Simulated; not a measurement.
# PtSe2 monolayer (2H): modes against uniaxial strain along a, the zigzag direction, with the width clamped

Aim: how do the optical modes of PtSe2 monolayer (2H) shift and split under this strain?

Main program and level: unnamed code; DFT PBE, scalar-relativistic, plane waves, PAW; PAW set soft_1.

### Step 1. Starting point

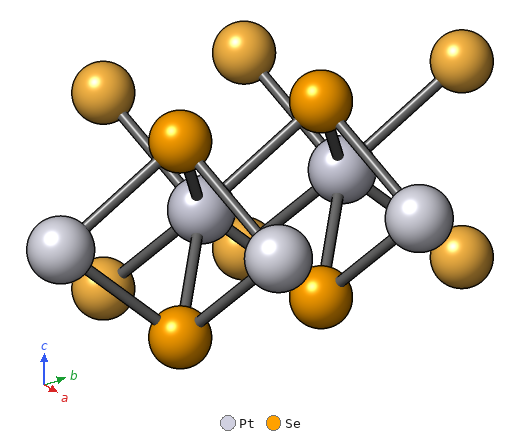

The starting structure, seen slightly off an axis (platinum light grey, selenium orange). 1×2×1 cells are drawn. Some periodic images of atoms are drawn too.

The cell holds 3 atoms: 1 Pt and 2 Se. Its edges and angles: a = 3.650 Å, b = 3.650 Å, c = 30.460 Å, α = 90.0°, β = 90.0°, γ = 120.0°. Vacuum lies along c. The height across the vacuum is the one that the program set for its solve, not the one typed.

### Step 2. A rough relaxation first

The start is far from rest, so a relaxation with loose tolerances brings it close first. The program lengthens the typed cell of 20.0 Å along the normal to 30.5 Å, as its cut-off of the electrostatics needs, and moves no atom.

Input file input.yaml:

```yaml
crystal:
  lattice:
    - [3.65, 0.0, 0.0]
    - [-1.825, 3.16099, 0.0]
    - [0.0, 0.0, 20.0]
  atoms:
    - { symbol: Pt, position: [0.333333, 0.666667, 0.5] }
    - { symbol: Se, position: [0.666667, 0.333333, 0.58325] }
    - { symbol: Se, position: [0.666667, 0.333333, 0.41675] }
  periodic: [true, true, false]
kpoints:
  mp_grid: { grid: [6, 6, 1] }
hamiltonian:
  xc: pbe
  pseudopotentials: { kind: paw, paw: { folder: soft_1 } }
scf:
  occupations: { method: gaussian, width: 0.1 }
output:
  forces: true
  stress: true
  eigenvalues: true
relax:
  adjacent_minimum: "off"
  f_tol: 0.05
  max_steps: 80
  cell: { stress_2d_tol: 0.02 }
```

The run is started by

```sh
> dft run input.yaml --threads 4 --pin off --max-ram 16384MiB --backend cpu --events-out ev --progress --plain --runs-dir out
```

Numbers of over 12 decimals in the logs are rounded to 6 here.

The program printed:

```text
[...]
F+E_penalty+E_count = -23462.71870971 eV   max|allowed force component| = 2.686e-4 eV/Å   (the final SCF, on the basis selected at the relaxed cell)
  cell:  # Å, volume = 346.4721 Å³
    - [3.624131, 0, 0.0]
    - [-1.812065, 3.138589, 0.0]
    - [0.0, 0.0, 30.46]
  atoms:
    - { symbol: Pt, position: [0.333333, 0.666667, 0.328299] }
    - { symbol: Se, position: [0.666667, 0.333333, 0.377010] }
    - { symbol: Se, position: [0.666667, 0.333333, 0.279589] }
[key lines of the parts left out:]
SCF converged after 8 iterations
Free energy (F): -23462.718710 eV
Fermi energy:    -4.832478 eV
P = ½ c Tr σ = -0.0064 N/m
```

Elapsed: 11 s, on 4 threads of Arm Neoverse V1, shared host; peak memory 0.65 GiB.

The steps of the relaxation:

```csv
step,energy less that of the first step (eV),largest force component (eV/Å),volume (Å³)
1,0.0000,1.6435,351.44
2,-0.3507,0.1576,346.17
3,-0.3528,0.0415,346.73
4,-0.3530,0.0004,346.47
5*,-0.3527,0.0003,346.47
```

Relaxation steps marked * repeat the geometry before them on a plane-wave basis chosen anew for their cell, so energy and pressure can jump there.

Forces are held to the 12 operations that the run works with; a distortion that breaks them can't arise in this run.

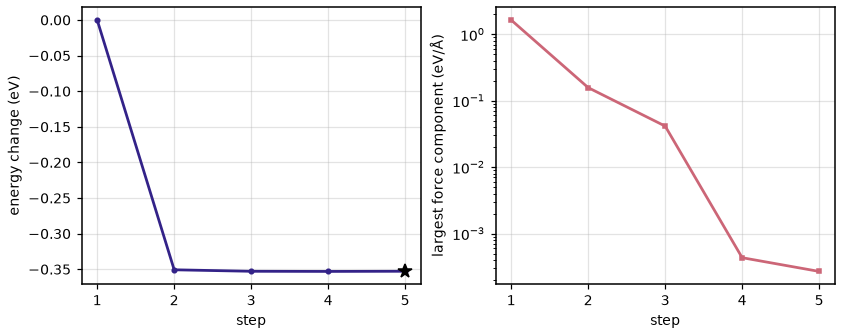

Energy and largest force along the relaxation. Stars mark steps on a basis chosen anew.

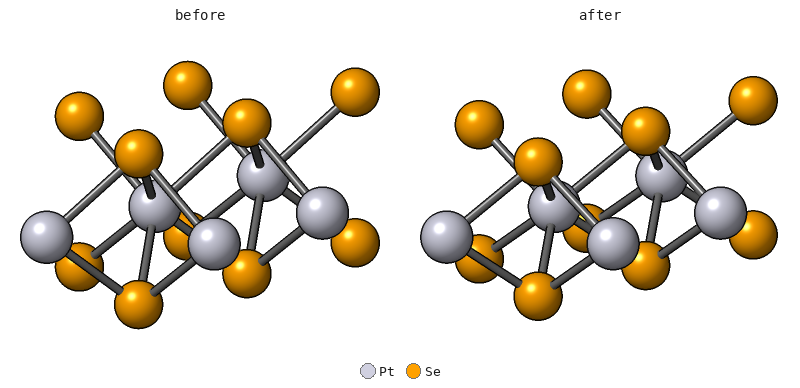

Before and after, at one scale.

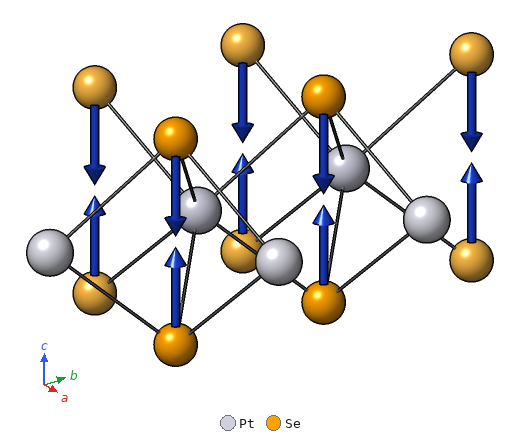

Displacements in the relaxation, exaggerated, measured against the changing cell; the longest in the cell stands for 0.18 Å. 1×2×1 cells are drawn. Some periodic images of atoms are drawn too.

```csv
cell as run,before,after,change
a (Å),3.650,3.624,-0.7 %
b (Å),3.650,3.624,-0.7 %
```

The atoms that moved most (Å, along periodic axes as changes of fractional coordinates times the final cell, across vacuum about the mean position):

```csv
atom,dx,dy,dz,length
Se3,0.000,0.000,0.181,0.181
Se2,0.000,0.000,-0.181,0.181
```

The relaxed structure:

```
Pt Se
1.0
     3.62413    0.00000    0.00000
    -1.81207    3.13859    0.00000
     0.00000    0.00000   30.46000
Pt Se
1 2
Direct
  0.33333 0.66667 0.32830
  0.66667 0.33333 0.37701
  0.66667 0.33333 0.27959
```

Numbers from this step:

```yaml
gap_on_the_k_mesh: 0 eV
area_per_atom: 3.792 Å²
```

The relaxation ends with a largest force component of 2.7e-4 eV/Å.

### Step 3. Relaxation

The cell and atoms are relaxed, since residual forces and stress would shift the frequencies.

Input file input.yaml:

```yaml
crystal:
  lattice:
    - [3.6241308874, 0.0, 0.0]
    - [-1.8120654437, 3.1385894152, 0.0]
    - [0.0, 0.0, 30.46]
  atoms:
    - { symbol: Pt, position: [0.3333333333, 0.6666666667, 0.3282994091] }
    - { symbol: Se, position: [0.6666666667, 0.3333333333, 0.3770101079] }
    - { symbol: Se, position: [0.6666666667, 0.3333333333, 0.2795887102] }
  periodic: [true, true, false]
kpoints:
  mp_grid: { grid: [15, 15, 1] }
hamiltonian:
  xc: pbe
  pseudopotentials: { kind: paw, paw: { folder: soft_1 } }
scf:
  occupations: { method: gaussian, width: 0.1 }
output:
  forces: true
  stress: true
  eigenvalues: true
  write_density: true
  write_potential: true
  elf: true
  volumetric_format: npy
relax:
  adjacent_minimum: "off"
  f_tol: 0.005
  max_steps: 80
  cell: { stress_2d_tol: 0.02 }
```

The program printed:

```text
[...]
Crystal: 3 atoms, lattice volume = 346.472 Å³
Basis set: ecut = 420 eV, 6653 PW (Γ), exchange–correlation on 50×50×432 points (8 copies of the dense FFT grid, shifted against one another)
Bands: 30, of which v1, the nominal top of the filled ones, is band 25 counted from 1 (24 counted from 0)
Symmetry: 12 space group operations
[...]
k-points: 27 of 225 (time reversal used)
[...]
SCF iter   1: F=—  HF=-23463.264824 eV  |F-HF|=—  |Δ(HF+E_count)|=         —  Δρ=2.86e-2  dr2=3.11e0  ethr=3.10e-3  ⟨swp⟩=12.7  Hψ=4733  notcnv=0
[...]
SCF iter   9: F=-23462.712386 eV  HF=-23462.712386 eV  |F-HF|=4.92e-9  |Δ(HF+E_count)|=   6.45e-8  Δρ=4.48e-7  dr2=1.79e-9  ethr=3.39e-11  ⟨swp⟩=11.2  Hψ=5956  notcnv=0
SCF 1 converged in 9 iterations: F = -23462.712386 eV  dr2 = 1.79e-9
[...]
relax step   1: F+E_penalty+E_count = -23462.71238618 eV  Δ(F+E_penalty+E_count) = +0.000e0 eV  max|allowed force component| = 2.546e-2 eV/Å  Δτ_max = 0.0000 Å  P = +0.045 N/m  Ω = 346.472 Å³  fix = [c, alpha, beta]  reactions: c +0.000 N/m  (9 SCF iters, dr2 threshold 1.00e-7 eV, accepted)
Crystal: 3 atoms, lattice volume = 347.285 Å³
Basis set: ecut = 420 eV, 6689 PW (Γ), exchange–correlation on 50×50×432 points (8 copies of the dense FFT grid, shifted against one another)
[...]
SCF iter   5: F=-23462.712541 eV  HF=-23462.712541 eV  |F-HF|=4.63e-8  |Δ(HF+E_count)|=   1.88e-7  Δρ=1.31e-6  dr2=1.19e-8  ethr=8.10e-11  ⟨swp⟩=16.1  Hψ=8327  notcnv=0
SCF 2 converged in 5 iterations: F = -23462.712541 eV  dr2 = 1.19e-8
relax step   2: F+E_penalty+E_count = -23462.71254108 eV  Δ(F+E_penalty+E_count) = -1.549e-4 eV  max|allowed force component| = 1.476e-2 eV/Å  Δτ_max = 0.0063 Å  P = +0.099 N/m  Ω = 347.285 Å³  energy of the carried Pulay correction = -3.201e-5 eV  fix = [c, alpha, beta]  reactions: c +0.000 N/m  (5 SCF iters, dr2 threshold 4.05e-8 eV, accepted)
Crystal: 3 atoms, lattice volume = 347.703 Å³
Basis set: ecut = 420 eV, 6701 PW (Γ), exchange–correlation on 50×50×432 points (8 copies of the dense FFT grid, shifted against one another)
[...]
SCF iter   5: F=-23462.712575 eV  HF=-23462.712575 eV  |F-HF|=4.46e-9  |Δ(HF+E_count)|=  7.24e-10  Δρ=2.82e-7  dr2=3.54e-10  ethr=2.93e-11  ⟨swp⟩=13.9  Hψ=6552  notcnv=0
SCF 3 converged in 5 iterations: F = -23462.712575 eV  dr2 = 3.54e-10
relax step   3: F+E_penalty+E_count = -23462.71257525 eV  Δ(F+E_penalty+E_count) = -3.418e-5 eV  max|allowed force component| = 4.524e-3 eV/Å  Δτ_max = 0.0003 Å  P = +0.034 N/m  Ω = 347.703 Å³  energy of the carried Pulay correction = -4.843e-5 eV  fix = [c, alpha, beta]  reactions: c +0.000 N/m  (5 SCF iters, dr2 threshold 1.47e-8 eV, accepted)
[...]
relax step   4: F+E_penalty+E_count = -23462.71257260 eV  Δ(F+E_penalty+E_count) = +2.653e-6 eV  max|allowed force component| = 9.271e-6 eV/Å  Δτ_max = 0.0004 Å  P = +0.000 N/m  Ω = 347.956 Å³  energy of the carried Pulay correction = -5.837e-5 eV  fix = [c, alpha, beta]  reactions: c +0.000 N/m  (5 SCF iters, dr2 threshold 1.75e-9 eV, accepted)
[...]
SCF iter   7: F=-23462.712632 eV  HF=-23462.712632 eV  |F-HF|=2.33e-10  |Δ(HF+E_count)|=   3.05e-9  Δρ=9.75e-9  dr2=5.13e-13  ethr=1.00e-12  ⟨swp⟩=7.7  Hψ=4144  notcnv=0
SCF 5 converged in 7 iterations: F = -23462.712632 eV  dr2 = 5.13e-13
relax step   5: F+E_penalty+E_count = -23462.71263245 eV  Δ(F+E_penalty+E_count) = -5.985e-5 eV  max|allowed force component| = 5.287e-5 eV/Å  Δτ_max = 0.0000 Å  P = -0.000 N/m  Ω = 347.956 Å³  fix = [c, alpha, beta]  reactions: c -0.000 N/m  stress off target by 7.97e-5 N/m on what of the cell is left free  SCF on the basis re-selected at this cell (its energy is not comparable with the rows above)  (7 SCF iters)
basis re-selected at this cell: Δ(F+E_penalty+E_count) = -5.985e-5 eV, ΔP = -0.000 N/m vs the last step (what re-selecting the basis moved, of the pressure what is left beyond the Pulay correction that the steps carried, after the strain that the cell walked since its last selection, with what the two solves' SCF thresholds leave and, on support functions, any second-order correction that the steps lacked; it is no m [...]
SCF converged after 7 iterations
Free energy (F): -23462.712632 eV
[...]
Internal energy: -23462.702856 eV  (E = F + TS)
E sigma→0 (E₀):  -23462.707744 eV
Entropy (-TS):   -0.009776 eV (-3.259 meV/atom)
Fermi energy:    -4.721260 eV
[...]
--- Forces (eV/Å), atoms counted from 1 ---
  atom   1  Pt     0.00000000     0.00000000     0.00000000
  atom   2  Se     0.00000000    -0.00000000    -0.00005287
  atom   3  Se    -0.00000000    -0.00000000     0.00005287
  max |Σ_I F_I| component: 2.54e-16 eV/Å
--- 2D stress c σ (N/m, compression-positive) ---
       -0.000080      -0.000000      -0.000000
       -0.000000      -0.000080       0.000000
       -0.000000       0.000000      -0.000000
  P = ½ c Tr σ = -0.0001 N/m
--- Band table (eV; the first three rows and the last of 27) ---
  k-point 0: bands = [... 21 lower, -7.2518, -6.2509, -4.1522, -4.1522, -3.9301, -3.9301, -2.0926, -0.4110, ... 1 higher]
  k-point 1: bands = [... 21 lower, -7.3019, -6.1915, -4.3466, -4.1804, -4.1090, -4.0325, -1.7850 (-1.7850°), -0.3317, ... 1 higher]
  k-point 2: bands = [... 21 lower, -7.4525, -6.0884, -4.7340, -4.6554, -4.3109, -3.9931, -1.1756 (-1.1756°), -0.1194, ... 1 higher]
  k-point 26: bands = [... 21 lower, -8.2008, -7.8400, -7.6581, -5.4858, -4.2724, -3.5733, -0.2934, 0.2608, ... 1 higher]
  ° read free of the cell's end (the report's vacuum.weakly_bound_levels)
--- Relaxed structure (4 steps of the walk, 4 accepted, 1 SCFs on fresh bases) ---
[...]
cell:  # Å, volume = 347.9561 Å³
    - [3.631884, 0, 0]
    - [-1.815942, 3.145304, 0]
    - [0, 0, 30.46]
  atoms:
    - { symbol: Pt, position: [0.333333, 0.666667, 0.328299] }
    - { symbol: Se, position: [0.666667, 0.333333, 0.376782] }
    - { symbol: Se, position: [0.666667, 0.333333, 0.279817] }
```

The job ended after 45 s (4 threads; peak memory 0.77 GiB).

Relaxation path:

```csv
step,energy less that of the first step (eV),largest force component (eV/Å),volume (Å³)
1,0.0000,0.0255,346.47
2,-0.0002,0.0148,347.28
3,-0.0002,0.0045,347.70
4,-0.0002,0.0000,347.96
5*,-0.0002,0.0001,347.96
```

Relaxation steps marked * repeat the geometry before them on a plane-wave basis chosen anew for their cell, so energy and pressure can jump there.

The run keeps the 12 symmetry operations that it works with, so distortions that break them were not tested.

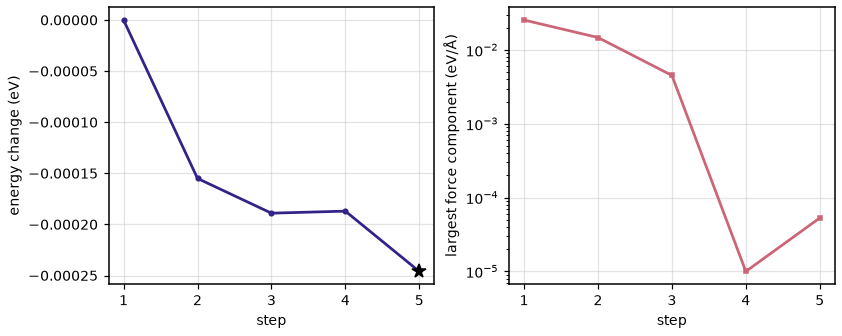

Energy and largest force along the relaxation. Stars mark steps on a basis chosen anew.

```csv
cell as run,before,after,change
a (Å),3.624,3.632,+0.2 %
b (Å),3.624,3.632,+0.2 %
```

Final coordinates:

```
Pt Se
1.0
     3.63188    0.00000    0.00000
    -1.81594    3.14530    0.00000
     0.00000    0.00000   30.46000
Pt Se
1 2
Direct
  0.33333 0.66667 0.32830
  0.66667 0.33333 0.37678
  0.66667 0.33333 0.27982
```

This step gave:

```
area per atom : 3.808 Å²
```

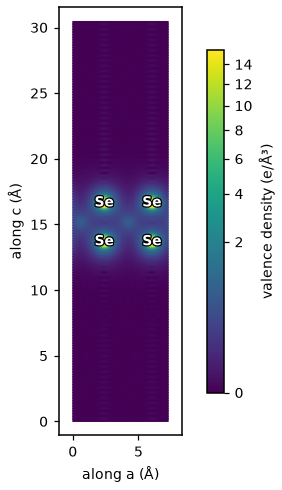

Valence density in the ac plane at fractional y = 0.333, with atoms of Se within 0.2 Å of it. It is the smooth field of the valence electrons, not physical close to the nuclei. The colour scale is stretched toward low values.

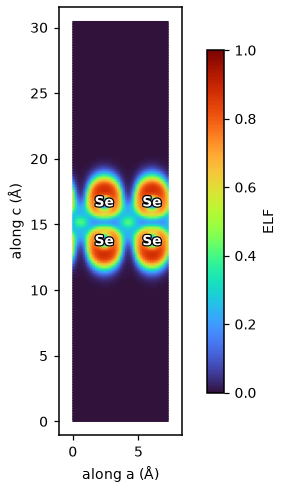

ELF in the ac plane at fractional y = 0.333, with atoms of Se within 0.2 Å of it. It is the smooth field of the valence electrons, not physical close to the nuclei.

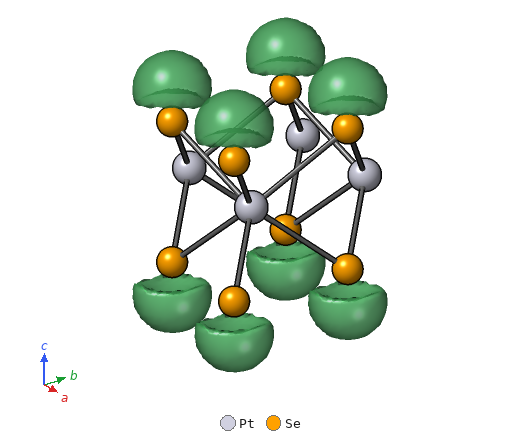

Surface of ELF = 0.8. 2×2×1 cells are drawn.

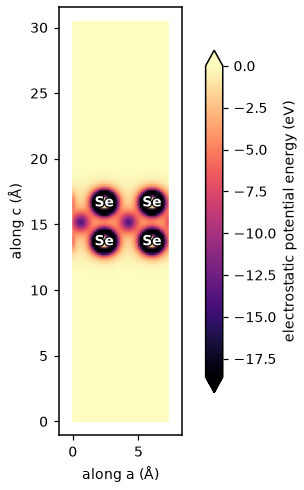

Electrostatic potential energy in the ac plane at fractional y = 0.333, with atoms of Se within 0.2 Å of it. With pseudopotentials it is smooth inside the atoms' cores, unlike the true potential.

The cell grew by 0.2 % in its periodic edges. First to last step the energy falls by 0.000 eV, across changes of basis; the largest move, 0.007 Å, is that of Se3 and 1 other atom alike.

### Step 4. Tight relaxation

Phonons need small forces and stress, so the relaxation is finished with tight tolerances on 15×15×1 k points.

input.yaml, the sections that differ from step 3:

```yaml
crystal:
  lattice:
    - [3.6318837562, 0.0, 0.0]
    - [-1.8159418781, 3.1453035964, 0.0]
    - [0.0, 0.0, 30.46]
  atoms:
    - { symbol: Pt, position: [0.3333333333, 0.6666666667, 0.3282994091] }
    - { symbol: Se, position: [0.6666666667, 0.3333333333, 0.3767816303] }
    - { symbol: Se, position: [0.6666666667, 0.3333333333, 0.2798171878] }
  periodic: [true, true, false]
scf:
  occupations: { method: methfessel_paxton, width: 0.2 }
relax:
  adjacent_minimum: "off"
  f_tol: 0.001
  max_steps: 60
  cell: { stress_2d_tol: 0.002 }
# kpoints, hamiltonian, output: as in step 3
```

The program printed:

```text
[...]
Crystal: 3 atoms, lattice volume = 347.956 Å³
Basis set: ecut = 420 eV, 6701 PW (Γ), exchange–correlation on 50×50×432 points (8 copies of the dense FFT grid, shifted against one another)
Bands: 30, of which v1, the nominal top of the filled ones, is band 25 counted from 1 (24 counted from 0)
Symmetry: 12 space group operations
[...]
° read free of the cell's end (the report's vacuum.weakly_bound_levels)
--- Relaxed structure (4 steps of the walk, 4 accepted, 1 SCFs on fresh bases) ---
[...]
cell:  # Å, volume = 348.6785 Å³
    - [3.635652, 0, 0]
    - [-1.817826, 3.148567, 0]
    - [0, 0, 30.46]
  atoms:
    - { symbol: Pt, position: [0.333333, 0.666667, 0.328299] }
    - { symbol: Se, position: [0.666667, 0.333333, 0.376669] }
    - { symbol: Se, position: [0.666667, 0.333333, 0.279930] }
[key lines of the parts left out:]
SCF converged after 8 iterations
Free energy (F): -23462.706953 eV
Fermi energy:    -4.714707 eV
P = ½ c Tr σ = -0.0001 N/m
```

It took 42 s on 4 threads; peak memory 0.77 GiB.

Step by step:

```csv
step,energy less that of the first step (eV),largest force component (eV/Å),volume (Å³)
1,0.0000,0.0126,347.96
2,0.0000,0.0070,348.33
3,0.0000,0.0023,348.54
4,0.0000,0.0000,348.68
5*,-0.0001,0.0000,348.68
```

Relaxation steps marked * repeat the geometry before them on a plane-wave basis chosen anew for their cell, so energy and pressure can jump there.

Forces are held to the 12 operations that the run works with; a distortion that breaks them can't arise in this run.

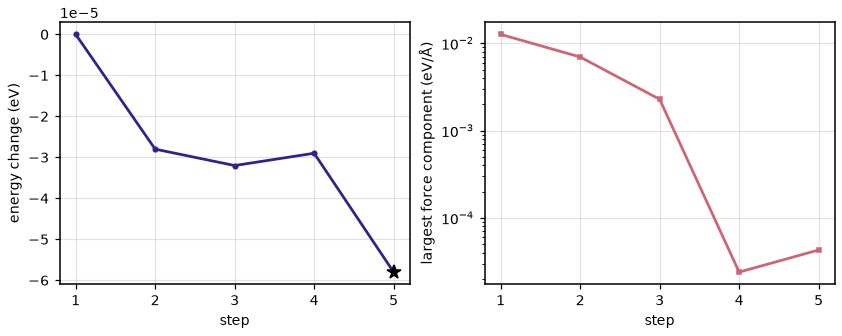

Energy and largest force along the relaxation. Stars mark steps on a basis chosen anew.

```csv
cell as run,before,after,change
a (Å),3.632,3.636,+0.1 %
b (Å),3.632,3.636,+0.1 %
```

Final coordinates:

```xyz
3
Lattice="3.6357 0.0000 0.0000 -1.8178 3.1486 0.0000 0.0000 0.0000 30.4600" Properties=species:S:1:pos:R:3
Pt    0.0000    2.0990   10.0000
Se    1.8178    1.0495   11.4733
Se    1.8178    1.0495    8.5267
```

This step gave:

```
area per atom : 3.816 Å²
```

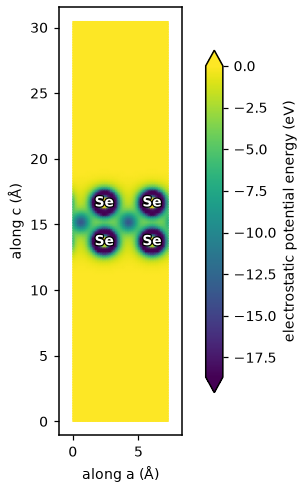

Electrostatic potential energy in the ac plane at fractional y = 0.333, with atoms of Se within 0.2 Å of it. With pseudopotentials it is smooth inside the atoms' cores, unlike the true potential.

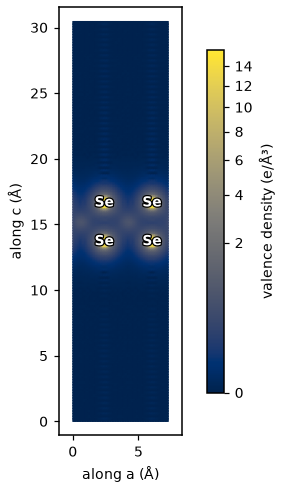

Valence density in the ac plane at fractional y = 0.333, with atoms of Se within 0.2 Å of it. It is the smooth field of the valence electrons, not physical close to the nuclei. The colour scale is stretched toward low values.

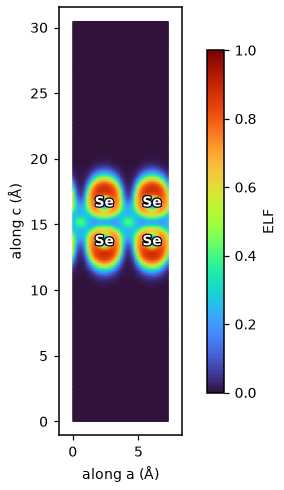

ELF in the ac plane at fractional y = 0.333, with atoms of Se within 0.2 Å of it. It is the smooth field of the valence electrons, not physical close to the nuclei.

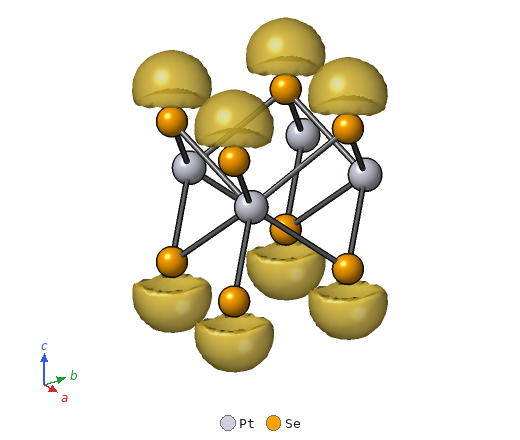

Surface of ELF = 0.8. 2×2×1 cells are drawn.

The largest force component left is 0.043 meV/Å, within the tolerances set.

[end of part 1 of 2]

[Logs are printed without paths, hosts, clocks, repeated set-up lines and the standing remarks that a program may print on its own settings, such as how far it seeks lower states.]

[Hosts, paths, dates, database ids (printed as entryN), source tags and the programs' standing remarks are cut or masked in the printed files.]
